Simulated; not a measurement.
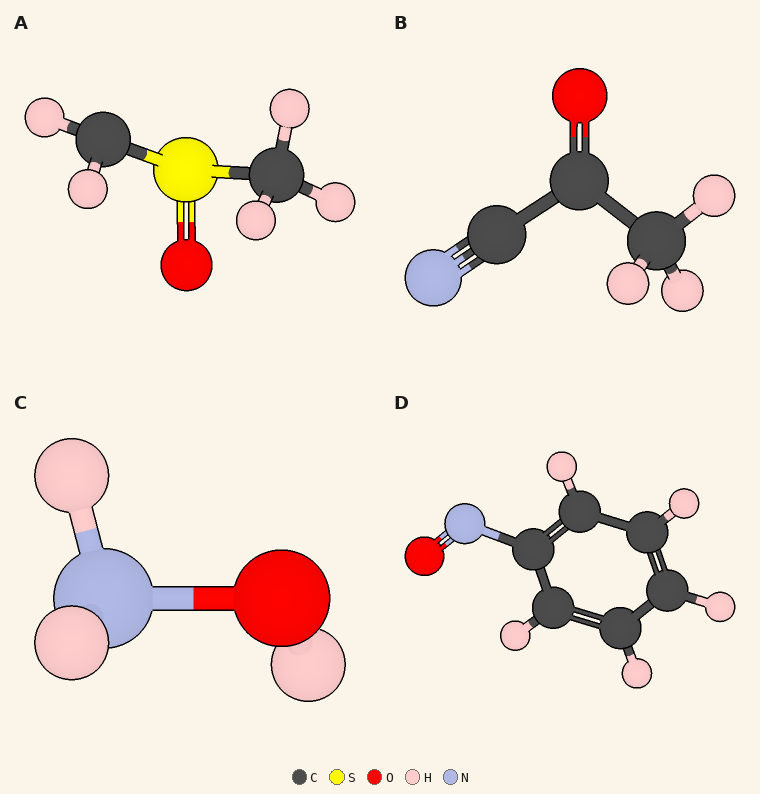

```sh
dft run in.yaml --threads 2 --pin off --events-out ev --progress --plain --max-ram 32768MiB --backend cpu
```

```yaml
crystal:
  periodic: [false, false, false]
  atoms:
    - {symbol: C, position_ang: [-0.352172, -0.578461, 0.699419]}
    - {symbol: C, position_ang: [0.632065, 0.005183, -0.258623]}
    - {symbol: O, position_ang: [1.773682, -0.338072, -0.385391]}
    - {symbol: C, position_ang: [0.099577, 1.098384, -1.099819]}
    - {symbol: N, position_ang: [-0.333509, 1.946527, -1.744396]}
    - {symbol: H, position_ang: [-0.726414, 0.204798, 1.364658]}
    - {symbol: H, position_ang: [0.121209, -1.371896, 1.274297]}
    - {symbol: H, position_ang: [-1.214449, -0.966452, 0.149866]}
basis:
  gaussian: {orbitals: def2-TZVPP}
hamiltonian: {xc: {name: B3LYP}, dispersion: d4}
output: {forces: true, orbitals: {seedname: orbitals}}
```

Which panel shows the molecule in this file?

B. The file holds C3H3NO, `CC(=O)C#N`.

Run times: 4 timed runs behind this (inputs of 5 to 13 atoms) needed 2.8 to 14 s of wall time each, on 2 threads of AMD EPYC 7R13, plus one NVIDIA H100 GPU for 2 of the runs. The hosts and some GPUs were shared, so the times are rough. The program was a development build.
